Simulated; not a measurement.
# Ba on Al(100): the work function

The potential energy of an electron, averaged over planes parallel to the surface, for a clean slab of Al(100) and one with Ba on its upper face (PBE). Zero is each slab's Fermi level.

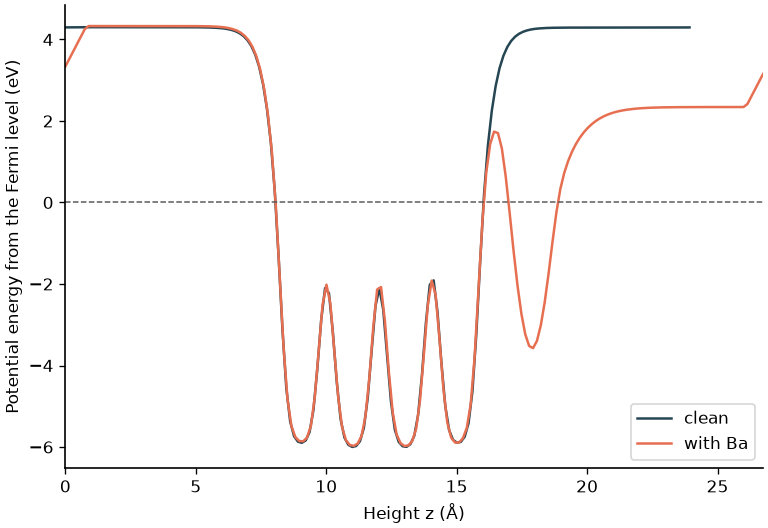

There is one Ba atom to 32.8 Å² of surface. Ba lowers the work function of the covered face from 4.29 to 2.34 eV; the bare lower face of the same slab stays at 4.33 eV. A drop means that the layer carries a dipole with its positive end outwards, of 0.35 e Å for each adsorbate. The slopes at the cell's edges are the counter-step of the dipole correction.

Values given without a source come from calculations.

Run times and hardware (PBE, cutoff 420 eV), all on 2 threads of Intel Xeon Platinum 8259CL at 2.50GHz (Skylake/Cascade Lake), shared host:

| run | formula | atoms | k-mesh | wall time |
| --- | --- | --- | --- | --- |
| relaxation of atoms | Al | 4 | 12×12×1 | 18 s |
| relaxation of atoms and DOS | BaAl16 | 17 | 6×6×1 | 81 s |
